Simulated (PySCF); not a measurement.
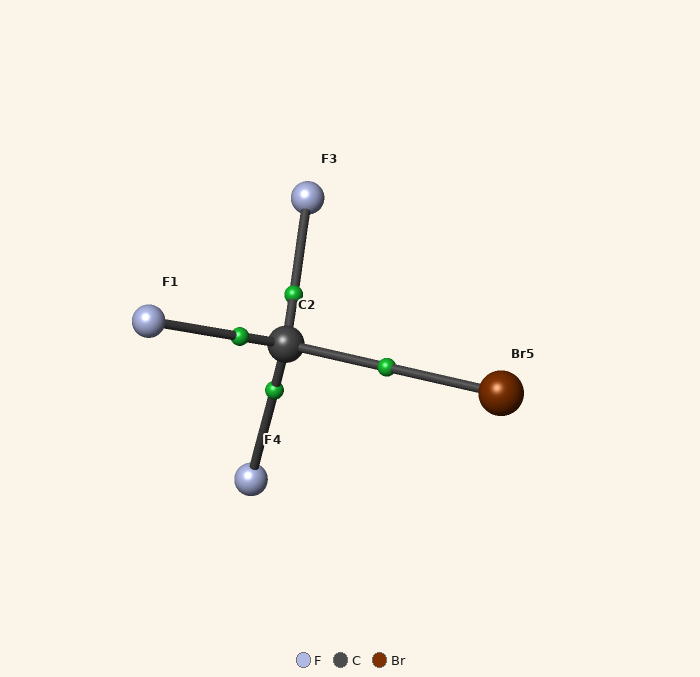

Figure. CBrF$_{3}$, SMILES `FC(F)(F)Br`. Molecular graph of the electron density (QTAIM): bond paths, bond critical points (green), ring points (magenta, if any); weak paths are dashed.

PySCF calculation, TPSSh/def2-SVP, gas phase; geometry: GFN2-xTB. No frequency check shows the geometry to be a minimum. GFN2-xTB bond lengths at metals and heavier atoms can be off by up to 0.1 Å and shapes distorted, which carries into these values.

Input

```python
import numpy as np
from pyscf import gto, scf, dft
from pyscf.scf import atom_ks, atom_hf
from scipy.linalg import block_diag

def solve(mol, dm0=None, hcore=None):
    mf = (dft.UKS if mol.spin else dft.RKS)(mol, xc='tpssh')
    mf.grids.level = 3
    mf = mf.density_fit(auxbasis='def2-universal-jkfit')
    mf.conv_tol, mf.max_cycle = 1e-8, 80
    if hcore is not None:
        mf.get_hcore = lambda *args: hcore
    mf.kernel(dm0)
    if not mf.converged:
        mf = mf.newton().run(mf.mo_coeff, mf.mo_occ, max_cycle=30)
    assert mf.converged, 'SCF not converged'
    return mf

mol = gto.M(atom='''
F     -1.27124    -1.21129    -0.25866
C     -0.81857    -0.00003     0.00000
F     -1.27125     0.38165     1.17834
F     -1.27123     0.82966    -0.91969
Br     1.12100     0.00000     0.00000
''', basis='def2-svp', charge=0, spin=0, verbose=4)
mf = solve(mol)
mf.analyze()
# spherically averaged free atoms, for the promolecule
atm = atom_ks.get_atm_nrks(mol, xc='tpssh')
pro = block_diag(*[(atm[a[0]][2] * atm[a[0]][3]) @ atm[a[0]][2].T for a in mol._atom])
np.savez('result.npz', e=mf.e_tot, c=mf.mo_coeff, occ=mf.mo_occ, eps=mf.mo_energy, pro=pro, dip=mf.dip_moment(verbose=0), s2=mf.spin_square()[0])
```

Launched as:

```sh
OMP_NUM_THREADS=1 python input.py
```

The run took 19 s on 1 thread of Arm Neoverse N1, on a shared host, peak memory 0.41 GiB.

Partitions, critical points and surface values were worked out afterwards from this run's density.

How many critical points of each kind are there, and does the count close?

5 nuclei, 4 bond, 0 ring and 0 cage critical points: 5 − 4 + 0 − 0 = 1, as the Poincaré–Hopf relation requires.

Tabulate density, Laplacian, ellipticity and energy density at the bond critical points (atomic units).

```json
{"bond": "F1–C2 (3 alike)", "length (Å)": "1.319", "ρ (a.u.)": "0.291", "∇²ρ (a.u.)": "−0.17", "ε": "0.08", "H (a.u.)": "−0.443"}
{"bond": "C2–Br5", "length (Å)": "1.940", "ρ (a.u.)": "0.159", "∇²ρ (a.u.)": "−0.17", "ε": "0.00", "H (a.u.)": "−0.097"}
```

What kind of interaction is F1–C2?

Shared-shell (covalent): ρ = 0.291, ∇²ρ = −0.17, H = −0.443 a.u.
